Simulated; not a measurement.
Run report: NbN2, geometry relaxation (part 1 of 2)

System: NbN2 (3 atoms in the cell).
Method: DFT PBE, scalar-relativistic, plane waves, PAW, no spin polarisation.

The structure was made by swapping elements on the sites of another compound; it need not be a known phase. It belongs to a series of runs on one base structure; here: NiO2 type (C2/m, No. 12). Figures and captions count atoms from 1; the log counts them from 0 in places.

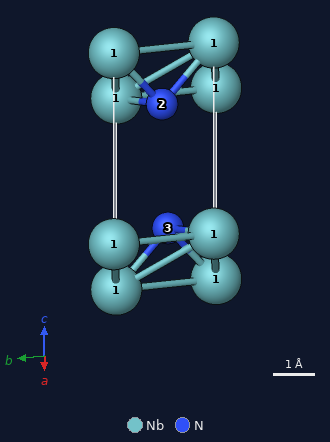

Fig. 1: The structure as given in the input (ball-and-stick view of the reduced cell, seen at an oblique angle; atoms are numbered from 1 in the order of the input). Near neighbours in the crystal (not all of them lie inside the picture): Nb has 6 N at 2.05 to 2.08 Å and 6 Nb at 3.00 Å; N has 3 Nb at 2.05 to 2.08 Å.

### Input
```yaml
crystal:
  lattice:
    - [2.5956814801, -1.4982375299, 0.0]
    - [2.5956814801, 1.4982375299, 0.0]
    - [-1.7114865474, 0.0, 4.8185844685]
  atoms:
    - { symbol: Nb, position: [0.0, 0.0, 0.0] }
    - { symbol: "N", position: [0.738, 0.738, 0.231] }
    - { symbol: "N", position: [0.262, 0.262, 0.769] }
basis:
  ecutwfc: 420
kpoints:
  mp_grid: { grid: [6, 6, 4] }
hamiltonian:
  xc: pbe
scf:
  occupations: { method: gaussian, width: 0.1 }
  lower_state_search: "off"
output:
  forces: true
  stress: true
  eigenvalues: true
relax:
  adjacent_minimum: "off"
  f_tol: 0.04
  max_steps: 70
  cell: { stress_tol: 0.4 }
```

Machine: 1 thread of Arm Neoverse V1, 24 GiB of memory available, shared host.

Launched with:
```bash
dft run input.yaml --threads 1 --pin off --max-ram 2560MiB --backend cpu --events-out ev --progress --plain --runs-dir out
```

### What the program printed
```
Engine: dft, aarch64-unknown-linux-gnu
Pseudopotentials: kind: paw
Pseudopotential: Nb, paw, valence charge 13, recommended cutoff 420 eV (normal), Nb.paw
Pseudopotential: N, paw, valence charge 5, recommended cutoff 420 eV (normal), N.paw
Functional definition: PBE
  parameter kappa = 0.804
  parameter beta = 0.06672455060314922
  exchange = pbe_x(kappa = kappa, mu = beta*pi^2/3)
  correlation = pbe_c(beta = beta)
Crystal: 3 atoms, lattice volume = 37.478 Å³
Basis set: ecut = 420 eV, 707 PW (Γ), exchange–correlation on 48×48×72 points (8 copies of the dense FFT grid, shifted against one another)
Bands: 16, of which v1, the nominal top of the filled ones, is band 12 counted from 1 (11 counted from 0)
Symmetry: 4 space group operations
Space group: C2/m (ITA 12), of the structure as read, at distance tolerance 3.3e-5 Å
k-points: 47 of 144
Non-local potential: Nb, projectors of the file, l = 0: 3, l = 1: 2, l = 2: 2, l = 3: 1
Non-local potential: N, projectors of the file, l = 0: 2, l = 1: 2, l = 2: 1
PAW form: soft (Blöchl's): semilocal exchange-correlation on the pseudo side does not see the compensation charge
PAW one-centre angular grid: Nb, 590 points (default); XC on 64 Gauss nodes
PAW one-centre angular grid: N, 110 points (default); XC on 64 Gauss nodes
Initial density: superposition of atomic densities (neutral atoms: chi_scale 0, normalization atom), corrected by the library's trained network
Initial wavefunctions: pseudopotential atomic-orbital guess
Functional: x = pbe(κ = 0.804, μ = 0.2195149727645171), c = pbe(β = 0.06672455060314922)
SCF iter   1: F=—  HF=-5319.976955 eV  |F-HF|=—  |Δ(HF+E_count)|=         —  Δρ=8.81e-3  dr2=2.33e-2  ethr=1.77e-3  ⟨swp⟩=5.9  Hψ=4240  notcnv=0
preconditioner: auto → LDOS  [metal: Δε(μ)=0.011 eV  Ē_g=9.594 eV  σ=0.100 eV  W_gap=0.06  n_scr=8 (ndim 8)  ℏωp=23.5 eV  f_vac=0.041  D(μ)=2.73/eV (n_scr^D=28)  β→1.0]
SCF iter   2: F=—  HF=-5319.972370 eV  |F-HF|=—  |Δ(HF+E_count)|=   4.58e-3  Δρ=2.94e-3  dr2=2.69e-3  ethr=1.01e-4  ⟨swp⟩=2.6  Hψ=1490  notcnv=0
SCF iter   3: F=—  HF=-5319.972420 eV  |F-HF|=—  |Δ(HF+E_count)|=   4.97e-5  Δρ=1.24e-3  dr2=6.29e-4  ethr=1.17e-5  ⟨swp⟩=2.0  Hψ=1237  notcnv=0
SCF iter   4: F=—  HF=-5319.972331 eV  |F-HF|=—  |Δ(HF+E_count)|=   8.87e-5  Δρ=3.56e-4  dr2=4.73e-5  ethr=2.73e-6  ⟨swp⟩=2.9  Hψ=1237  notcnv=0
SCF iter   5: F=—  HF=-5319.972316 eV  |F-HF|=—  |Δ(HF+E_count)|=   1.51e-5  Δρ=9.28e-5  dr2=2.99e-6  ethr=2.05e-7  ⟨swp⟩=2.1  Hψ=1037  notcnv=0
SCF iter   6: F=-5319.972316 eV  HF=-5319.972316 eV  |F-HF|=1.93e-9  |Δ(HF+E_count)|=   7.77e-8  Δρ=1.06e-5  dr2=6.55e-8  ethr=4.35e-10  ⟨swp⟩=5.2  Hψ=4013  notcnv=0
SCF 1 converged in 6 iterations: F = -5319.972316 eV  dr2 = 6.55e-8
  greatest PAW one-centre occupation: 0.999 electrons in one spin orbital (limit 2), on the Nb atom at site 0 (counted from 0), in its partial waves of l = 0
relax step   1: F+E_penalty+E_count = -5319.97231621 eV  Δ(F+E_penalty+E_count) = +0.000e0 eV  max|allowed force component| = 5.619e-1 eV/Å  Δτ_max = 0.0000 Å  P = +14.970 GPa  Ω = 37.478 Å³  (6 SCF iters, dr2 threshold 1.00e-7 eV, accepted)
Crystal: 3 atoms, lattice volume = 40.615 Å³
Basis set: ecut = 420 eV, 791 PW (Γ), exchange–correlation on 48×48×72 points (8 copies of the dense FFT grid, shifted against one another)
Initial density: handed on by an earlier stage of this run
Initial wavefunctions: those handed on with the density
iter 1 solved again at ethr=2.36e-4 eV; its pass at ethr=3.10e-3 eV (dr2=5.44e-2 eV) is discarded
SCF iter   1: F=—  HF=-5320.328755 eV  |F-HF|=—  |Δ(HF+E_count)|=         —  Δρ=1.13e-2  dr2=5.42e-2  ethr=2.36e-4  ⟨swp⟩=1.0  Hψ=6153  notcnv=0
preconditioner: auto → LDOS  [metal: Δε(μ)=0.020 eV  Ē_g=9.320 eV  σ=0.100 eV  W_gap=0.11  n_scr=14 (ndim 8)  ℏωp=22.6 eV  f_vac=0.071  D(μ)=2.29/eV (n_scr^D=24)  β→1.0]
SCF iter   2: F=—  HF=-5320.324976 eV  |F-HF|=—  |Δ(HF+E_count)|=   3.78e-3  Δρ=8.20e-3  dr2=3.66e-2  ethr=2.36e-4  ⟨swp⟩=2.1  Hψ=1404  notcnv=0
SCF iter   3: F=—  HF=-5320.319020 eV  |F-HF|=—  |Δ(HF+E_count)|=   5.96e-3  Δρ=1.74e-3  dr2=1.51e-3  ethr=1.59e-4  ⟨swp⟩=2.3  Hψ=1238  notcnv=0
SCF iter   4: F=—  HF=-5320.319041 eV  |F-HF|=—  |Δ(HF+E_count)|=   2.04e-5  Δρ=4.65e-4  dr2=1.17e-4  ethr=6.58e-6  ⟨swp⟩=2.5  Hψ=1083  notcnv=0
SCF iter   5: F=—  HF=-5320.319018 eV  |F-HF|=—  |Δ(HF+E_count)|=   2.25e-5  Δρ=9.17e-5  dr2=2.10e-6  ethr=5.10e-7  ⟨swp⟩=2.0  Hψ=1071  notcnv=0
SCF iter   6: F=-5320.319021 eV  HF=-5320.319021 eV  |F-HF|=3.61e-8  |Δ(HF+E_count)|=   2.60e-6  Δρ=1.19e-5  dr2=2.68e-8  ethr=1.30e-9  ⟨swp⟩=6.4  Hψ=3674  notcnv=0
SCF 2 converged in 6 iterations: F = -5320.319021 eV  dr2 = 2.68e-8
relax step   2: F+E_penalty+E_count = -5320.31902068 eV  Δ(F+E_penalty+E_count) = -3.467e-1 eV  max|allowed force component| = 1.366e-1 eV/Å  Δτ_max = 0.0801 Å  P = +1.163 GPa  Ω = 40.615 Å³  energy of the carried Pulay correction = -9.203e-3 eV  (6 SCF iters, dr2 threshold 3.00e-7 eV, accepted)
Basis set: ecut = 420 eV, 793 PW (Γ), exchange–correlation on 48×48×72 points (8 copies of the dense FFT grid, shifted against one another)
iter 1 solved again at ethr=7.66e-6 eV; its pass at ethr=3.10e-3 eV (dr2=1.76e-3 eV) is discarded
SCF iter   1: F=—  HF=-5320.324856 eV  |F-HF|=—  |Δ(HF+E_count)|=         —  Δρ=1.76e-3  dr2=1.70e-3  ethr=7.66e-6  ⟨swp⟩=2.0  Hψ=5379  notcnv=0
preconditioner: auto → LDOS  [metal: Δε(μ)=0.012 eV  Ē_g=9.232 eV  σ=0.100 eV  W_gap=0.07  n_scr=14 (ndim 8)  ℏωp=22.6 eV  f_vac=0.055  D(μ)=2.26/eV (n_scr^D=22)  β→1.0]
SCF iter   2: F=—  HF=-5320.324758 eV  |F-HF|=—  |Δ(HF+E_count)|=   9.75e-5  Δρ=1.42e-3  dr2=1.09e-3  ethr=7.38e-6  ⟨swp⟩=2.3  Hψ=1092  notcnv=0
SCF iter   3: F=—  HF=-5320.324569 eV  |F-HF|=—  |Δ(HF+E_count)|=   1.90e-4  Δρ=2.17e-4  dr2=2.23e-5  ethr=4.74e-6  ⟨swp⟩=2.7  Hψ=1148  notcnv=0
SCF iter   4: F=—  HF=-5320.324567 eV  |F-HF|=—  |Δ(HF+E_count)|=   1.57e-6  Δρ=4.63e-5  dr2=8.41e-7  ethr=9.68e-8  ⟨swp⟩=2.7  Hψ=1176  notcnv=0
SCF iter   5: F=-5320.324567 eV  HF=-5320.324567 eV  |F-HF|=3.80e-8  |Δ(HF+E_count)|=   1.86e-7  Δρ=9.68e-6  dr2=2.23e-8  ethr=1.30e-9  ⟨swp⟩=6.1  Hψ=3488  notcnv=0
SCF 3 converged in 5 iterations: F = -5320.324567 eV  dr2 = 2.23e-8
relax step   3: F+E_penalty+E_count = -5320.32456744 eV  Δ(F+E_penalty+E_count) = -5.547e-3 eV  max|allowed force component| = 8.416e-2 eV/Å  Δτ_max = 0.0026 Å  P = -0.012 GPa  Ω = 40.615 Å³  energy of the carried Pulay correction = -9.203e-3 eV  (5 SCF iters, dr2 threshold 3.00e-7 eV, accepted)
Crystal: 3 atoms, lattice volume = 40.340 Å³
Basis set: ecut = 420 eV, 787 PW (Γ), exchange–correlation on 48×48×72 points (8 copies of the dense FFT grid, shifted against one another)
iter 1 solved again at ethr=4.87e-6 eV; its pass at ethr=3.10e-3 eV (dr2=1.12e-3 eV) is discarded
SCF iter   1: F=—  HF=-5320.326838 eV  |F-HF|=—  |Δ(HF+E_count)|=         —  Δρ=1.63e-3  dr2=1.02e-3  ethr=4.87e-6  ⟨swp⟩=2.3  Hψ=5307  notcnv=0
preconditioner: auto → LDOS  [metal: Δε(μ)=0.019 eV  Ē_g=9.228 eV  σ=0.100 eV  W_gap=0.11  n_scr=14 (ndim 8)  ℏωp=22.6 eV  f_vac=0.049  D(μ)=2.19/eV (n_scr^D=22)  β→1.0]
SCF iter   2: F=—  HF=-5320.326755 eV  |F-HF|=—  |Δ(HF+E_count)|=   8.30e-5  Δρ=9.89e-4  dr2=4.98e-4  ethr=4.42e-6  ⟨swp⟩=2.0  Hψ=1089  notcnv=0
SCF iter   3: F=—  HF=-5320.326665 eV  |F-HF|=—  |Δ(HF+E_count)|=   8.94e-5  Δρ=2.16e-4  dr2=2.36e-5  ethr=2.16e-6  ⟨swp⟩=2.2  Hψ=1033  notcnv=0
SCF iter   4: F=—  HF=-5320.326664 eV  |F-HF|=—  |Δ(HF+E_count)|=   1.58e-6  Δρ=4.87e-5  dr2=6.41e-7  ethr=1.03e-7  ⟨swp⟩=2.7  Hψ=1124  notcnv=0
SCF iter   5: F=-5320.326664 eV  HF=-5320.326664 eV  |F-HF|=1.92e-9  |Δ(HF+E_count)|=   1.08e-7  Δρ=1.07e-5  dr2=3.58e-8  ethr=1.30e-9  ⟨swp⟩=5.9  Hψ=3321  notcnv=0
SCF 4 converged in 5 iterations: F = -5320.326664 eV  dr2 = 3.58e-8
relax step   4: F+E_penalty+E_count = -5320.32666385 eV  Δ(F+E_penalty+E_count) = -2.096e-3 eV  max|allowed force component| = 1.100e-2 eV/Å  Δτ_max = 0.0075 Å  P = -0.058 GPa  Ω = 40.340 Å³  energy of the carried Pulay correction = -8.425e-3 eV  (5 SCF iters, dr2 threshold 3.00e-7 eV, accepted)
Initial wavefunctions: pseudopotential atomic-orbital guess (no wavefunctions were taken with the density)
iter 1 solved again at ethr=1.77e-7 eV; its pass at ethr=3.10e-3 eV (dr2=4.07e-5 eV) is discarded
SCF iter   1: F=—  HF=-5320.344869 eV  |F-HF|=—  |Δ(HF+E_count)|=         —  Δρ=7.90e-4  dr2=4.52e-5  ethr=1.77e-7  ⟨swp⟩=3.0  Hψ=6083  notcnv=0
preconditioner: auto → LDOS  [metal: Δε(μ)=0.016 eV  Ē_g=9.222 eV  σ=0.100 eV  W_gap=0.09  n_scr=14 (ndim 8)  ℏωp=22.6 eV  f_vac=0.050  D(μ)=2.20/eV (n_scr^D=22)  β→1.0]
SCF iter   2: F=—  HF=-5320.344986 eV  |F-HF|=—  |Δ(HF+E_count)|=   1.17e-4  Δρ=2.53e-4  dr2=2.69e-5  ethr=1.77e-7  ⟨swp⟩=2.0  Hψ=1105  notcnv=0
SCF iter   3: F=—  HF=-5320.344983 eV  |F-HF|=—  |Δ(HF+E_count)|=   2.69e-6  Δρ=7.39e-5  dr2=2.75e-6  ethr=1.17e-7  ⟨swp⟩=2.3  Hψ=1118  notcnv=0
SCF iter   4: F=—  HF=-5320.344981 eV  |F-HF|=—  |Δ(HF+E_count)|=   1.69e-6  Δρ=9.80e-6  dr2=8.81e-9  ethr=1.20e-8  ⟨swp⟩=2.9  Hψ=1310  notcnv=0
SCF iter   5: F=—  HF=-5320.344981 eV  |F-HF|=—  |Δ(HF+E_count)|=   5.81e-7  Δρ=2.39e-6  dr2=1.09e-9  ethr=8.35e-12  ⟨swp⟩=5.1  Hψ=2850  notcnv=0
SCF iter   6: F=-5320.344981 eV  HF=-5320.344981 eV  |F-HF|=1.36e-11  |Δ(HF+E_count)|=  5.50e-10  Δρ=4.39e-7  dr2=5.46e-11  ethr=4.72e-12  ⟨swp⟩=2.8  Hψ=2703  notcnv=0
SCF 5 converged in 6 iterations: F = -5320.344981 eV  dr2 = 5.46e-11
relax step   5: F+E_penalty+E_count = -5320.34498061 eV  Δ(F+E_penalty+E_count) = -1.832e-2 eV  max|allowed force component| = 1.086e-2 eV/Å  Δτ_max = 0.0000 Å  P = +0.524 GPa  Ω = 40.340 Å³  stress off target by 9.80e-1 GPa  SCF on the basis re-selected at this cell (its energy is not comparable with the rows above)  (6 SCF iters)
basis re-selected at this cell: Δ(F+E_penalty+E_count) = -1.832e-2 eV, ΔP = +0.582 GPa vs the last step (what re-selecting the basis moved, of the pressure what is left beyond the Pulay correction that the steps carried, after the strain that the cell walked since its last selection, with what the two solves' SCF thresholds leave and, on support functions, any second-order correction that the steps lacked; it is no measure of the basis error at this ecutwfc). This SCF's stress stands 9.80e-1 GPa from its target on what of the cell is left free (relax.cell.stress_tol is 4.00e-1 GPa) and its largest allowed force component is 1.09e-2 eV/Å (relax.f_tol is 4.00e-2 eV/Å): not within both, so this SCF does not close the relaxation
Crystal: 3 atoms, lattice volume = 40.127 Å³
Basis set: ecut = 420 eV, 779 PW (Γ), exchange–correlation on 48×48×72 points (8 copies of the dense FFT grid, shifted against one another)
iter 1 solved again at ethr=4.96e-6 eV; its pass at ethr=3.10e-3 eV (dr2=1.14e-3 eV) is discarded
SCF iter   1: F=—  HF=-5320.346371 eV  |F-HF|=—  |Δ(HF+E_count)|=         —  Δρ=1.54e-3  dr2=1.09e-3  ethr=4.96e-6  ⟨swp⟩=2.1  Hψ=5473  notcnv=0
preconditioner: auto → LDOS  [metal: Δε(μ)=0.024 eV  Ē_g=9.215 eV  σ=0.100 eV  W_gap=0.14  n_scr=14 (ndim 8)  ℏωp=22.7 eV  f_vac=0.044  D(μ)=2.13/eV (n_scr^D=22)  β→1.0]
SCF iter   2: F=—  HF=-5320.346315 eV  |F-HF|=—  |Δ(HF+E_count)|=   5.59e-5  Δρ=1.05e-3  dr2=5.86e-4  ethr=4.74e-6  ⟨swp⟩=2.0  Hψ=1023  notcnv=0
SCF iter   3: F=—  HF=-5320.346218 eV  |F-HF|=—  |Δ(HF+E_count)|=   9.66e-5  Δρ=2.16e-4  dr2=2.28e-5  ethr=2.55e-6  ⟨swp⟩=2.3  Hψ=1039  notcnv=0
SCF iter   4: F=—  HF=-5320.346218 eV  |F-HF|=—  |Δ(HF+E_count)|=   1.79e-7  Δρ=4.59e-5  dr2=5.61e-7  ethr=9.92e-8  ⟨swp⟩=2.6  Hψ=1134  notcnv=0
SCF iter   5: F=-5320.346219 eV  HF=-5320.346219 eV  |F-HF|=1.06e-8  |Δ(HF+E_count)|=   1.19e-7  Δρ=9.45e-6  dr2=1.80e-8  ethr=1.30e-9  ⟨swp⟩=5.8  Hψ=3279  notcnv=0
SCF 6 converged in 5 iterations: F = -5320.346219 eV  dr2 = 1.80e-8
relax step   6: F+E_penalty+E_count = -5320.34621856 eV  Δ(F+E_penalty+E_count) = -1.238e-3 eV  max|allowed force component| = 1.537e-2 eV/Å  Δτ_max = 0.0066 Å  P = -0.004 GPa  Ω = 40.127 Å³  energy of the carried Pulay correction = +4.958e-4 eV  (5 SCF iters, dr2 threshold 3.00e-7 eV, accepted)
iter 1 solved again at ethr=5.92e-8 eV; its pass at ethr=3.10e-3 eV (dr2=1.36e-5 eV) is discarded
SCF iter   1: F=—  HF=-5320.345752 eV  |F-HF|=—  |Δ(HF+E_count)|=         —  Δρ=4.68e-5  dr2=9.11e-8  ethr=5.92e-8  ⟨swp⟩=3.3  Hψ=6310  notcnv=0
preconditioner: auto → LDOS  [metal: Δε(μ)=0.025 eV  Ē_g=9.208 eV  σ=0.100 eV  W_gap=0.14  n_scr=14 (ndim 8)  ℏωp=22.7 eV  f_vac=0.045  D(μ)=2.13/eV (n_scr^D=22)  β→1.0]
SCF iter   2: F=—  HF=-5320.345755 eV  |F-HF|=—  |Δ(HF+E_count)|=   2.40e-6  Δρ=9.27e-6  dr2=3.37e-8  ethr=3.96e-10  ⟨swp⟩=2.3  Hψ=1328  notcnv=0
SCF iter   3: F=—  HF=-5320.345755 eV  |F-HF|=—  |Δ(HF+E_count)|=   4.89e-9  Δρ=4.10e-6  dr2=8.68e-9  ethr=1.46e-10  ⟨swp⟩=2.0  Hψ=1089  notcnv=0
SCF iter   4: F=-5320.345755 eV  HF=-5320.345755 eV  |F-HF|=2.36e-11  |Δ(HF+E_count)|=   1.23e-9  Δρ=1.03e-6  dr2=2.13e-10  ethr=8.35e-12  ⟨swp⟩=3.1  Hψ=2928  notcnv=0
SCF 7 converged in 4 iterations: F = -5320.345755 eV  dr2 = 2.13e-10
relax step   7: F+E_penalty+E_count = -5320.34575466 eV  Δ(F+E_penalty+E_count) = +4.639e-4 eV  max|allowed force component| = 1.540e-2 eV/Å  Δτ_max = 0.0000 Å  P = -0.006 GPa  Ω = 40.127 Å³  stress off target by 1.34e-1 GPa  SCF on the basis re-selected at this cell (its energy is not comparable with the rows above)  (4 SCF iters)
```

Timing: the PBE cell relaxation behind this (3 atoms in its input) took 14 s on one thread of Arm Neoverse V1. The machine was shared with other jobs. The program was a development build.
